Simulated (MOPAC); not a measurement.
# CH$_{6}$AlF$_{2}$N: property calculation

- system: CH$_{6}$AlF$_{2}$N
- method: PM6-D3H4, closed shell, dispersion D3H4, in an applied electric field, COSMO solvent dmf (MOPAC 23.2.5)

The geometry comes from this level: GFN2-xTB.

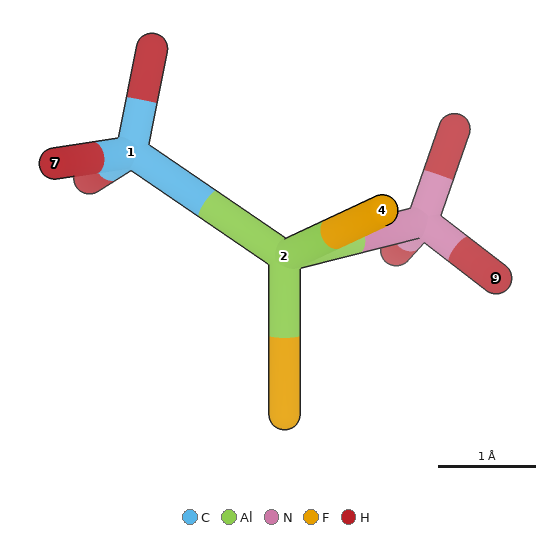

Fig. 1: The input geometry (stick view, seen at a tilt; atoms are numbered from 1 in the order of the input). Sticks mark near contacts. Bond lengths as drawn: Al–C 1.98 Å, Al–F 1.66 to 1.67 Å, Al–N 2.09 Å, C–H 1.09 Å and H–N 1.01 to 1.02 Å.

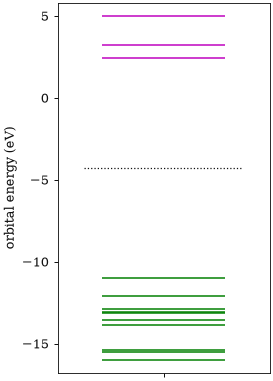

Fig. 2: Orbital energies near the frontier; the dotted line parts filled from empty levels, and levels within 0.02 eV of each other stand side by side. Highest filled −11.00 eV, lowest empty 2.45 eV, 13.45 eV apart.

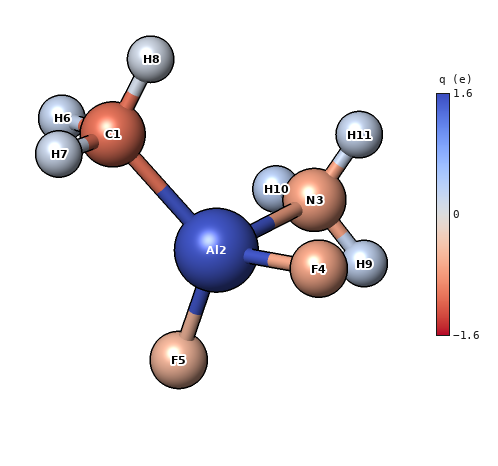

Fig. 3: Mulliken charges, as the colour of each atom (ball-and-stick view, seen at a tilt; atoms are numbered from 1 in the order of the input). By element: C −1.07, Al +1.52, N −0.71, F −0.67 to −0.52 and H +0.13 to +0.35 e.

The input that produced these results follows, with the program's output.

The input (job.mop):
```
BONDS DISP FIELD=(0,0,1.0) EPS=37.2 MULLIK 1SCF PM6-D3H4 AUX(PRECISION=6) T=10M THREADS=1
properties of CH6AlF2N

C    0.000000  1    0.000000  1    0.000000  1     0   0   0
Al   1.978240  1    0.000000  1    0.000000  1     1   0   0
N    2.091489  1  106.974260  1    0.000000  1     2   1   0
F    1.665107  1  120.323889  1  104.111045  1     2   1   3
F    1.664962  1  120.174865  1  256.110828  1     2   1   3
H    1.090713  1  112.756535  1   61.752522  1     1   2   3
H    1.091824  1  111.596776  1  180.881474  1     1   2   3
H    1.090653  1  112.907724  1  300.093338  1     1   2   3
H    1.017610  1  101.375707  1  180.086556  1     3   2   1
H    1.014460  1  114.455023  1  296.295938  1     3   2   1
H    1.014367  1  114.632384  1   63.741932  1     3   2   1
```

File mol.xyz:
```
11
properties of CH6AlF2N
C     -1.695530     0.251620     0.252370
Al    -0.028810     0.260520    -0.813180
N      1.498750    -0.431100     0.436840
F      0.246350    -0.921300    -1.953430
F      0.757580     1.694590    -1.124840
H     -1.647390     0.915410     1.116500
H     -2.551070     0.587510    -0.336960
H     -1.957520    -0.740310     0.622450
H      2.302020    -0.390670    -0.186580
H      1.688160     0.163210     1.236870
H      1.387460    -1.389490     0.749960
```

Command:
```bash
obabel mol.xyz -omopin -xk "BONDS DISP FIELD=(0,0,1.0) EPS=37.2 MULLIK 1SCF PM6-D3H4 AUX(PRECISION=6) T=10M THREADS=1" -O job.mop
mopac job.mop
```

What the program printed:
```
MOPAC v23.2.5
PM6-D3H4 CALCULATION RESULTS

 *  PM6-D3H4   - CORRECT DISPERSION AND HYDROGEN BOND TERMS USING THE D3H4 METHOD
 *  FIELD      - AN EXTERNAL ELECTRIC FIELD IS TO BE USED
 *  EPS=37.2   - USE COSMO IMPLICIT SOLVATION MODEL
 *  1SCF       - DO 1 SCF AND THEN STOP
 *  THREADS=1  - MULTI-THREADING NOT USED
 *  AUX        - OUTPUT AUXILIARY INFORMATION
 *  DISP       - PRINT DISPERSION AND HYDROGEN BOND ENERGIES
 *  BONDS      - FINAL BOND-ORDER MATRIX TO BE PRINTED
 *  MULLIK     - THE MULLIKEN ANALYSIS TO BE PERFORMED
BONDS DISP FIELD=(0,0,1.0) EPS=37.2 MULLIK 1SCF PM6-D3H4 AUX(PRECISION=6) T=10M THREADS=1
 properties of CH6AlF2N

  ATOM    CHEMICAL      BOND LENGTH      BOND ANGLE     TWIST ANGLE
 NUMBER    SYMBOL       (ANGSTROMS)      (DEGREES)       (DEGREES)
   (I)                     NA:I           NB:NA:I       NC:NB:NA:I       NA    NB    NC
     1       C          0.00000000  *    0.0000000  *    0.0000000  *     0     0     0
     2      Al          1.97824000  *    0.0000000  *    0.0000000  *     1     0     0
     3       N          2.09148900  *  106.9742600  *    0.0000000  *     2     1     0
     4       F          1.66510700  *  120.3238890  *  104.1110450  *     2     1     3
     5       F          1.66496200  *  120.1748650  * -103.8891720  *     2     1     3
     6       H          1.09071300  *  112.7565350  *   61.7525220  *     1     2     3
     7       H          1.09182400  *  111.5967760  * -179.1185260  *     1     2     3
     8       H          1.09065300  *  112.9077240  *  -59.9066620  *     1     2     3
     9       H          1.01761000  *  101.3757070  * -179.9134440  *     3     2     1
    10       H          1.01446000  *  114.4550230  *  -63.7040620  *     3     2     1
    11       H          1.01436700  *  114.6323840  *   63.7419320  *     3     2     1

          CARTESIAN COORDINATES

    NO.       ATOM           X           Y           Z

     1         C          0.0000      0.0000      0.0000
     2        Al          1.9782      0.0000      0.0000
     3         N          2.5888      2.0004      0.0000
     4         F          2.8189     -0.3504      1.3939
     5         F          2.8151     -0.3455     -1.3973
     6         H         -0.4219      0.4760     -0.8860
     7         H         -0.4019     -1.0151      0.0156
     8         H         -0.4245      0.5037      0.8692
     9         H          3.6016      1.9011     -0.0015
    10         H          2.3202      2.5215     -0.8279
    11         H          2.3221      2.5238      0.8269

           Empirical Formula: C H6 N Al F2  =    11 atoms

      MOLECULAR POINT GROUP   :   C1

      RHF CALCULATION, NO. OF DOUBLY OCCUPIED LEVELS = 16

          THE ELECTRIC FIELD IS   0.00000   0.00000   1.00000 VOLTS/ANGSTROM

 -------------------------------------------------------------------------------
 BONDS DISP FIELD=(0,0,1.0) EPS=37.2 MULLIK 1SCF PM6-D3H4 AUX(PRECISION=6) T=10M THREADS=1
 properties of CH6AlF2N

     1SCF WAS SPECIFIED, SO BFGS WAS NOT USED
     SCF FIELD WAS ACHIEVED

                              PM6-D3H4 CALCULATION

          FINAL HEAT OF FORMATION =       -231.00330 KCAL/MOL =    -966.51782 KJ/MOL

          TOTAL ENERGY            =     -31906.71580 KCAL/MOL = ELECTRONIC ENERGY + CORE-CORE REPULSION + SOLVATION ENERGY
          ENERGY OF ATOMS         =      31661.30312 KCAL/MOL
                              SUM =       -245.41268 KCAL/MOL
          DISPERSION ENERGY       =         -1.06432 KCAL/MOL
          H - H CORRECTION ENERGY =         15.47370 KCAL/MOL
                              SUM =       -231.00330 KCAL/MOL = FINAL HEAT OF FORMATION

          VAN DER WAALS AREA      =        124.47 SQUARE ANGSTROMS

          TOTAL ENERGY            =      -1383.60615 EV
          ELECTRONIC ENERGY       =      -1221.81831 EV
          CORE-CORE REPULSION     =       -161.78784 EV

          DIELECTRIC ENERGY       =         -0.78486 EV
          COSMO AREA              =        124.47 SQUARE ANGSTROMS
          COSMO VOLUME            =        113.35 CUBIC ANGSTROMS

          IONIZATION POTENTIAL    =         10.999487 EV
          HOMO LUMO ENERGIES (EV) =        -10.999  2.451
          NO. OF FILLED LEVELS    =         16
          MOLECULAR WEIGHT        =         97.0434         POINT GROUP:  C1

          MOLECULAR DIMENSIONS (Angstroms)

            Atom       Atom       Distance
            H     9    H     7     4.95297
            H     6    F     4     3.44503
            F     5    H     8     3.41153

          SCF CALCULATIONS        =          2

          WALL-CLOCK TIME         =      0.016 SECONDS
          COMPUTATION TIME        =      0.014 SECONDS

  ATOM    CHEMICAL      BOND LENGTH      BOND ANGLE     TWIST ANGLE
 NUMBER    SYMBOL       (ANGSTROMS)      (DEGREES)       (DEGREES)
   (I)                     NA:I           NB:NA:I       NC:NB:NA:I       NA    NB    NC
     1       C          0.00000000  *    0.0000000  *    0.0000000  *     0     0     0
     2      Al          1.97824000  *    0.0000000  *    0.0000000  *     1     0     0
     3       N          2.09148900  *  106.9742600  *    0.0000000  *     2     1     0
     4       F          1.66510700  *  120.3238890  *  104.1110450  *     2     1     3
     5       F          1.66496200  *  120.1748650  * -103.8891720  *     2     1     3
     6       H          1.09071300  *  112.7565350  *   61.7525220  *     1     2     3
     7       H          1.09182400  *  111.5967760  * -179.1185260  *     1     2     3
     8       H          1.09065300  *  112.9077240  *  -59.9066620  *     1     2     3
     9       H          1.01761000  *  101.3757070  * -179.9134440  *     3     2     1
    10       H          1.01446000  *  114.4550230  *  -63.7040620  *     3     2     1
    11       H          1.01436700  *  114.6323840  *   63.7419320  *     3     2     1

                             CARTESIAN COORDINATES

   1    C        0.000000000     0.000000000     0.000000000
   2   Al        1.978240000     0.000000000     0.000000000
   3    N        2.588833602     2.000375387     0.000000000
   4    F        2.818931820    -0.350415496     1.393925237
   5    F        2.815117750    -0.345508651    -1.397268001
   6    H       -0.421905396     0.476029932    -0.886028323
   7    H       -0.401870099    -1.015054760     0.015617468
   8    H       -0.424534642     0.503734879     0.869221189
   9    H        3.601588375     1.901099962    -0.001507090
  10    H        2.320165769     2.521477027    -0.827888742
  11    H        2.322099579     2.523832887     0.826913307

           Empirical Formula: C H6 N Al F2  =    11 atoms

      MOLECULAR POINT GROUP   :   C1

                  EIGENVALUES
 -38.87523 -37.22143 -31.86225 -23.81495 -17.01741 -16.82371 -15.98424 -15.52698
 -15.40812 -13.89118 -13.58164 -13.11370 -13.08131 -12.86056 -12.09342 -10.99949
   2.45127   3.20297   5.00337   5.32625   5.80544   6.24446   6.40469   6.73300
   6.99466   7.90137  92.55872  92.75638  93.11333  94.01282  94.08872

              NET ATOMIC CHARGES AND DIPOLE CONTRIBUTIONS

  ATOM NO.   TYPE          CHARGE      No. of ELECS.   s-Pop       p-Pop       d-Pop
    1          C          -0.759663        4.7597     1.11683     3.64283
    2         Al           0.985662        2.0143     0.75151     1.17797     0.08485
    3          N          -0.416864        5.4169     1.46725     3.94961
    4          F          -0.588291        7.5883     1.96606     5.62223
    5          F          -0.446606        7.4466     1.96709     5.47951
    6          H           0.214696        0.7853     0.78530
    7          H           0.161476        0.8385     0.83852
    8          H           0.114534        0.8855     0.88547
    9          H           0.238613        0.7614     0.76139
   10          H           0.292550        0.7075     0.70745
   11          H           0.203894        0.7961     0.79611
 DIPOLE           X         Y         Z       TOTAL
 POINT-CHG.    -1.140     5.900    -1.720     6.251
 HYBRID         0.268     0.467     0.292     0.612
 SUM           -0.873     6.368    -1.428     6.584

          ATOMIC ORBITAL ELECTRON POPULATIONS

     Atom    s        px        py        pz      x^2-y^2     xz        z^2       yz        xy
    1  C   1.11683   1.27806   1.18117   1.18360
    2 Al   0.75151   0.49622   0.29824   0.38351   0.02075   0.01996   0.01981   0.01110   0.01323
    3  N   1.46725   1.27430   1.46890   1.20642
    4  F   1.96606   1.89822   1.96360   1.76041
    5  F   1.96709   1.86552   1.95106   1.66294
    6  H   0.78530
    7  H   0.83852
    8  H   0.88547
    9  H   0.76139
   10  H   0.70745
   11  H   0.79611

          BONDING CONTRIBUTION OF EACH M.O.

  0.1641  0.1552  1.5811  2.0521  1.9177  1.6716  1.2404  0.1770  0.3460  1.2026
  1.1445  1.0055  0.4350  1.7011  1.0344  1.5551 -1.9221 -1.3540 -1.4635 -1.4328
 -1.5033 -1.9259 -1.8554 -1.9239 -1.8223 -1.8756 -0.0382 -0.0484 -0.0653 -0.0748
 -0.0778

            (VALENCIES)   BOND ORDERS

     1  C     (3.821)     8  H 0.972     7  H 0.957     6  H 0.936     2 Al 0.914     4  F 0.016     5  F 0.014

     2 Al     (2.941)     1  C 0.914     5  F 0.828     4  F 0.650     3  N 0.500     6  H 0.012     7  H 0.011

     3  N     (3.321)    11  H 0.948     9  H 0.934    10  H 0.905     2 Al 0.500     5  F 0.012     4  F 0.011

     4  F     (0.694)     2 Al 0.650     1  C 0.016     5  F 0.014     3  N 0.011

     5  F     (0.875)     2 Al 0.828     1  C 0.014     4  F 0.014     3  N 0.012

     6  H     (0.954)     1  C 0.936     2 Al 0.012

     7  H     (0.974)     1  C 0.957     2 Al 0.011

     8  H     (0.987)     1  C 0.972

     9  H     (0.943)     3  N 0.934

    10  H     (0.914)     3  N 0.905

    11  H     (0.958)     3  N 0.948

           MULLIKEN POPULATION ANALYSIS

        MULLIKEN POPULATIONS AND CHARGES

      NO.  ATOM   POPULATION      CHARGE
        1    C     5.072675     -1.072675
        2   Al     1.482967      1.517033
        3    N     5.712825     -0.712825
        4    F     7.667801     -0.667801
        5    F     7.522346     -0.522346
        6    H     0.741611      0.258389
        7    H     0.809239      0.190761
        8    H     0.868603      0.131397
        9    H     0.719167      0.280833
       10    H     0.647909      0.352091
       11    H     0.754857      0.245143

 *                    *
 * JOB ENDED NORMALLY *
 *                    *

 TOTAL JOB TIME:             0.02 SECONDS

 == MOPAC DONE ==
```

Results in brief:

- outcome: converged
- total energy: −50.846588 hartree
- dispersion energy: −0.001696 hartree
- heat of formation: −231.00 kcal/mol
- basis functions: 31
- HOMO: −11.00 eV
- LUMO: 2.45 eV
- dipole moment: 6.58 D
- hardware: 1 thread of Intel Xeon @ 2.90GHz (Ice Lake), 16 GiB of memory available, shared host
- peak memory: 0.12 GiB

Remarks:

MOPAC's energies along a path are heats of formation.
